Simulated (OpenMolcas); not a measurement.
# C8H16 (trans-1-ethyl-2-methylcyclopentane): MP2/ANO-L-VDZ

What is the energy change on altering one bond length of C8H16 (trans-1-ethyl-2-methylcyclopentane) at MP2/ANO-L-VDZ? 

The results are computed with OpenMolcas 26.06.

### Step 1. The system as given

C8H16 has 24 atoms, charge 0, and is taken as a singlet. As SMILES, `CC[C@@H]1CCC[C@H]1C`. Geometry: relaxed at GFN2-xTB. This is one conformer, not always the lowest.

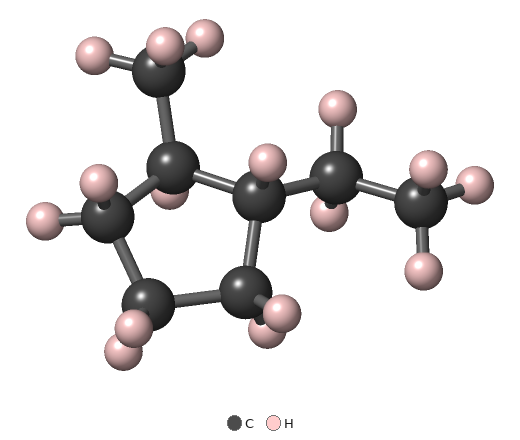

Viewed from a chosen angle; carbon dark grey, hydrogen pink.

### Step 2. A single-point energy at MP2/ANO-L-VDZ

input.xyz

```xyz
24

C     -2.203860    -1.819090    -0.174250
C     -0.700830    -1.586470    -0.069720
C     -0.348710    -0.112780     0.114140
C     -0.718930     0.758100    -1.095680
C      0.293120     1.918460    -1.119940
C      1.270130     1.647090     0.029980
C      1.154360     0.145500     0.297440
C      1.694940    -0.253780     1.662640
H     -2.612010    -1.324230    -1.051820
H     -2.710650    -1.429370     0.705880
H     -2.419330    -2.882550    -0.250300
H     -0.210420    -1.964700    -0.970290
H     -0.314620    -2.153230     0.780350
H     -0.869830     0.263110     1.001300
H     -1.743830     1.120040    -1.028910
H     -0.634110     0.166810    -2.008700
H      0.823270     1.939480    -2.072610
H     -0.198640     2.883120    -0.997430
H      0.961560     2.192890     0.924150
H      2.288860     1.947600    -0.213690
H      1.700470    -0.401230    -0.478800
H      1.131200     0.236680     2.453950
H      1.628730    -1.329190     1.807890
H      2.739130     0.037740     1.754450
```

job.inp

```
* C8H16 MP2
>>> EXPORT MOLCAS_PRINT=2

&GATEWAY
  COORD=input.xyz
  BASIS=ANO-L-VDZ
  GROUP=NoSym

&SEWARD

&SCF
  PRORBITALS=0

&MBPT2
  FROZEN=8
```

Started as:

```console
$ export MOLCAS_MEM=1860
$ pymolcas job.inp > job.log
```

The program printed:

```text
--- Start Module: gateway ---
[...]
--- Stop Module: gateway /rc=_RC_ALL_IS_WELL_ ---
[...]
      Basis functions          104
[...]
--- Start Module: scf ---
[...]
       Convergence after  10 Iterations
[...]
::    Total SCF energy                               -312.1781800477
[...]
      Total spin, S                                     0.0000000000
[...]
      Total electronic charge=   64.000000
      Total            charge=   -0.000000
[...]
      Dipole Moment (debye):
      Origin of the operator (angstrom)=    0.0432    0.0683   -0.0348
                   X=  4.2205E-02               Y= -2.6281E-02               Z= -2.5395E-02           Total=  5.5829E-02
      Quadrupole Moment (debye*angstrom):
[...]
--- Stop Module: scf /rc=_RC_ALL_IS_WELL_ ---
[...]
--- Start Module: mbpt2 ---
[...]
WARNING!
Default frozen orbitals as non valence orbitals is overwritten by user input.
Default values:   8
[...]
       Reference weight ( Cref**2 )         =        0.78489
::    Total MBPT2 energy                             -312.8714329833
[...]
      Total MBPT2 calculations                           0.50      0.56
--- Stop Module: mbpt2 /rc=_RC_ALL_IS_WELL_ ---
[...]
```

It took 23 s on 1 thread of AMD EPYC 9R45 (Zen 5), shared host; peak memory 0.59 GiB.

### Step 3. The distorted shape

input.xyz

```xyz
24

C     -1.795721    -2.313936     0.703296
C     -0.292691    -2.081316     0.807826
C      0.059429    -0.607626     0.991686
C     -0.310791     0.263254    -0.218134
C      0.701259     1.423614    -0.242394
C      1.678269     1.152244     0.907526
C      1.562499    -0.349346     1.174986
C      2.103079    -0.748626     2.540186
H     -2.612010    -1.324230    -1.051820
H     -2.302511    -1.924216     1.583426
H     -2.011191    -3.377396     0.627246
H      0.197719    -2.459546    -0.092744
H      0.093519    -2.648076     1.657896
H     -0.461691    -0.231736     1.878846
H     -1.335691     0.625194    -0.151364
H     -0.225971    -0.328036    -1.131154
H      1.231409     1.444634    -1.195064
H      0.209499     2.388274    -0.119884
H      1.369699     1.698044     1.801696
H      2.696999     1.452754     0.663856
H      2.108609    -0.896076     0.398746
H      1.539339    -0.258166     3.331496
H      2.036869    -1.824036     2.685436
H      3.147269    -0.457106     2.631996
```

job.inp

```
&GATEWAY
  Coord = input.xyz
  Basis = ANO-L-VDZ
  Group = NoSym

&SEWARD

&SCF
  PrOrbitals = 0

&MBPT2
  Frozen = 8
```

Started as:

```console
$ export MOLCAS_MEM=1860
$ pymolcas job.inp > job.log
```

The program printed:

```text
--- Start Module: gateway ---
[...]
--- Stop Module: gateway /rc=_RC_ALL_IS_WELL_ ---
[...]
      Basis functions          104
[...]
--- Start Module: scf ---
[...]
       Convergence after  13 Iterations
[...]
::    Total SCF energy                               -312.0047026325
[...]
      Total spin, S                                     0.0000000000
[...]
      Total electronic charge=   64.000000
      Total            charge=   -0.000000
[...]
      Dipole Moment (debye):
      Origin of the operator (angstrom)=    0.4476   -0.4221    0.8348
                   X=  1.4295E+00               Y= -6.8148E-01               Z=  1.6882E+00           Total=  2.3147E+00
      Quadrupole Moment (debye*angstrom):
[...]
--- Stop Module: scf /rc=_RC_ALL_IS_WELL_ ---
[...]
--- Start Module: mbpt2 ---
[...]
WARNING!
Default frozen orbitals as non valence orbitals is overwritten by user input.
Default values:   8
[...]
       Reference weight ( Cref**2 )         =        0.76406
::    Total MBPT2 energy                             -312.7237887056
[...]
      Total MBPT2 calculations                           0.50      0.56
--- Stop Module: mbpt2 /rc=_RC_ALL_IS_WELL_ ---
[...]
```

Wall time 25 s (1 thread of AMD EPYC 9R45 (Zen 5), shared host); peak memory 0.59 GiB.

### Step 4. Results

Level: MP2/ANO-L-VDZ, 8 core orbitals frozen.

| quantity | value |
| --- | --- |
| first shape: total energy | -312.87143 Eh |
| first shape: dipole moment (mean-field density) | 0.06 D |
| first shape: HOMO energy (Hartree–Fock orbitals) | -11.69 eV |
| first shape: LUMO energy (Hartree–Fock orbitals) | 2.82 eV |
| first shape: HOMO–LUMO gap (Hartree–Fock orbitals) | 14.51 eV |
| first shape: correlation energy (8 core orbitals frozen) | -693.3 mEh |
| distorted shape: total energy | -312.72379 Eh |
| distorted shape: dipole moment (mean-field density) | 2.31 D |
| distorted shape: HOMO energy (Hartree–Fock orbitals) | -9.29 eV |
| distorted shape: LUMO energy (Hartree–Fock orbitals) | 1.11 eV |
| distorted shape: HOMO–LUMO gap (Hartree–Fock orbitals) | 10.40 eV |
| distorted shape: correlation energy (8 core orbitals frozen) | -719.1 mEh |
| energy change with the C1–H9 bond stretched from 1.087 to 2.174 Å | 4.018 eV |

**Reading.** One bond (distorted shape) is far stretched, which a spin-restricted single reference describes badly; perturbation theory on it can break down and give far too much correlation. With the C1–H9 bond stretched from 1.087 to 2.174 Å the energy rises by 4.02 eV (388 kJ/mol). The first shape isn't relaxed at this level, so the change isn't measured from a minimum. A restricted reference can't describe the breaking bond well at this length. Mulliken charges (first shape) of the mean-field density run from -0.37 on C8 to +0.15 on H15; they depend strongly on the basis.
